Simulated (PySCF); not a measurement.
**BCl₃: excited-state calculation**

The run: excited-state calculation of BCl₃. Method and program: TDA (revTPSS)/pcseg-2, RKS (PySCF 2.14.0).

The geometry comes from this level: GFN2-xTB.

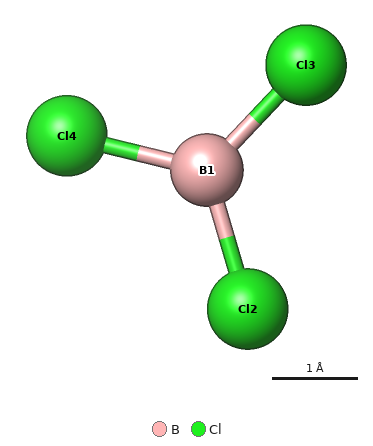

The structure as given in the input (ball-and-stick view, seen on its broad side; atoms are numbered from 1 in the order of the input). Bond lengths as drawn: B–Cl 1.72 Å.

Summary

```tsv
quantity	value
outcome	converged
total energy	−1405.192355 hartree
basis functions	132
HOMO	−7.81 eV
LUMO	−2.45 eV
dipole moment	0.01 D
lowest excitation	5.40 eV
hardware	1 thread of Intel Xeon (Granite Rapids), 12 GiB of memory available, shared host
wall time	2 min
peak memory	1 GiB
```

Input (job.py)
```python
# BCl3
from pyscf import gto, dft, tdscf

mol = gto.M(
    atom=[
    ('B', (0.000530, 0.000400, 0.004030)),
    ('Cl', (1.722160, -0.027500, 0.011870)),
    ('Cl', (-0.837250, 1.505610, -0.018540)),
    ('Cl', (-0.885440, -1.478510, 0.002640)),
],
    max_memory=1860,
    basis='pcseg-2',
    charge=0,
    verbose=3,
)

calc0 = dft.RKS(mol)
calc0.xc = 'revtpss'
calc0.kernel()

e_tot = calc0.e_tot
print(f'total energy: {e_tot:.8f} hartree')

td = calc0.TDA()
td.nstates = 3
td.kernel()
td.analyze()
roots = td.e * 27.211386
osc = td.oscillator_strength()
print('state   eV      nm      f')
for i, (w, f) in enumerate(zip(roots, osc), 1):
    print('%3d %9.4f %8.1f %9.5f' % (i, w, 1239.842 / w, f))
```

Launched with:
```bash
OMP_NUM_THREADS=1 python job.py
```

Log
```
converged SCF energy = -1405.19235461761
total energy: -1405.19235462 hartree
Excitation energies (eV)
[5.40468526 6.30504544 6.30677023]

** Singlet excitation energies and oscillator strengths **
state   eV      nm      f
  1    5.4047    229.4   0.00000
  2    6.3050    196.6   0.00000
  3    6.3068    196.6   0.00000
```

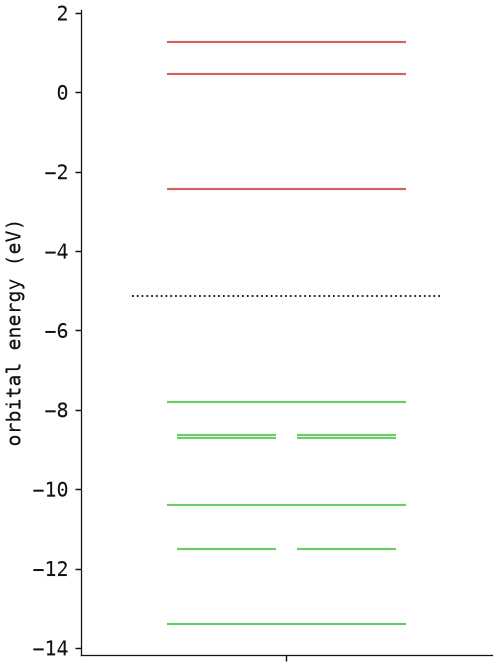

Orbital energies near the frontier; the dotted line parts filled from empty levels, and levels within 0.02 eV of each other stand side by side. Highest filled −7.81 eV, lowest empty −2.45 eV, 5.36 eV apart.
